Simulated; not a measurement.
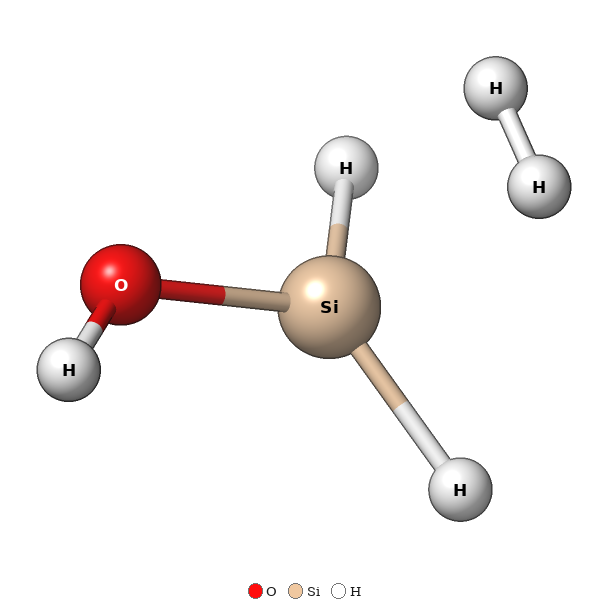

Figure made from data computed with an electronic-structure code.

Rendered structure (ball-and-stick style). Every bond is drawn as one stick, whatever its order.

Charge +1, singlet.

### Which formula does it have?

H₅OSi⁺, 7 atoms: 5 hydrogen, 1 oxygen and 1 silicon. Judged by distances it falls into 2 fragments: H3OSi, H2.

### Count the bonded pairs by element.

2 Si–H, 1 O–Si, 1 O–H, 1 H–H. Sticks follow a distance rule.

The PBE0-D4/def2-TZVP run behind this (7 atoms in its input) took 8.5 s of wall time on 2 threads of Arm Neoverse V2. The host was shared with other jobs. The program was a development build.
